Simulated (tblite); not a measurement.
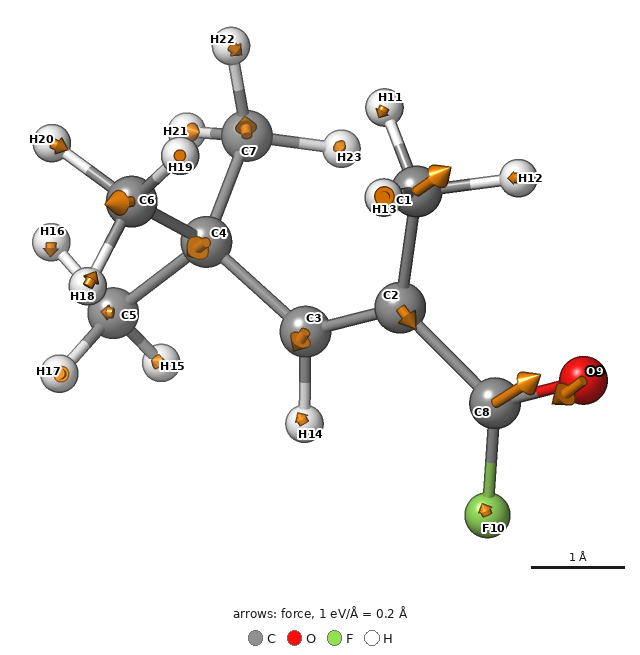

Starting geometry of C₈H₁₃FO with the computed forces as orange arrows. Style: ball-and-stick. Shown at a tilt.

All numbers below come from tblite, GFN2-xTB geometry optimisation, gas phase. 

Question: What follows when this structure is relaxed?

Answer: It isn't relaxed: the largest force vector, on C8, is 3.78 eV/Å. The final displacements have little in common with the starting forces (cosine between the two patterns 0.19). H22 moves most after the best rigid fit: 0.94 Å. Largest moves by element: H 0.94 Å, C 0.28 Å, F 0.26 Å, O 0.12 Å. Near-neighbour distances that change, for instance: C1–C2 1.451 → 1.501 Å, C1–H13 1.136 → 1.089 Å, C8–O9 1.233 → 1.186 Å, C6–H18 1.128 → 1.087 Å. Among the angles between lasting bonds that change: C2–C8–O9 119.0° → 128.9°, C2–C8–F10 121.6° → 113.2°, C4–C3–H14 120.7° → 113.3°. Groups turn about C4–C7 by about 50°. After 167 geometry steps the energy has fallen by 0.978 eV.
